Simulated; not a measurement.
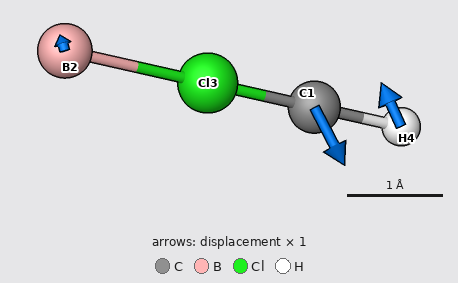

A relaxation of CHBCl (charge −1). The starting structure is drawn; blue arrows show the displacements, at their true length. The two geometries are superimposed by the best rigid fit.

The picture is a ball-and-stick view, seen at a tilt.

Theory: RKS PBE-D4/def2-SVPD.

Input
```yaml
crystal:
  periodic: [false, false, false]
  atoms:
    - {symbol: C, position_ang: [-0.473031, 0.544085, -0.410557]}
    - {symbol: B, position_ang: [1.280080, -1.472134, 1.109825]}
    - {symbol: Cl, position_ang: [0.276298, -0.317788, 0.239683]}
    - {symbol: H, position_ang: [-1.083357, 1.245846, -0.938951]}
basis:
  gaussian: {orbitals: def2-SVPD}
total_charge: -1
hamiltonian: {xc: pbe, dispersion: d4}
relax: {f_tol: 0.03, max_steps: 250}
```

Run as
```bash
dft run in.yaml --threads 2 --pin off --events-out ev --progress --plain --max-ram 4352MiB
```

Which element moves most?

Answer. Carbon: up to 0.70 Å, against 0.52 Å for hydrogen.

Describe the change and its energy.

Answer. The atom that moves furthest after the best rigid fit is C1 (0.70 Å). Largest moves by element: C 0.70 Å, H 0.52 Å, B 0.19 Å, Cl 0.08 Å. Some distances before and after: C1–Cl3 1.314 → 1.845 Å, C1–H4 1.070 → 1.135 Å, B2–Cl3 1.760 → 1.775 Å. Bond angles that change, for instance: Cl3–C1–H4 179.9° → 95.1°, C1–Cl3–B2 180.0° → 169.7°. The energy falls by 97.6 kcal/mol in 14 accepted moves (15 points after the start). The largest force component goes from 16 to 0.027 eV/Å. The line search rejected the trial step at point 11 of the run, counted from 0. The forces were under the threshold at step 5 (counted from 0), but the run went on from there.

Time and hardware: the run behind this (4 atoms in its input) took 16 s of wall time on 2 threads of Arm Neoverse V1. The host was shared with other jobs. The program was a development build.
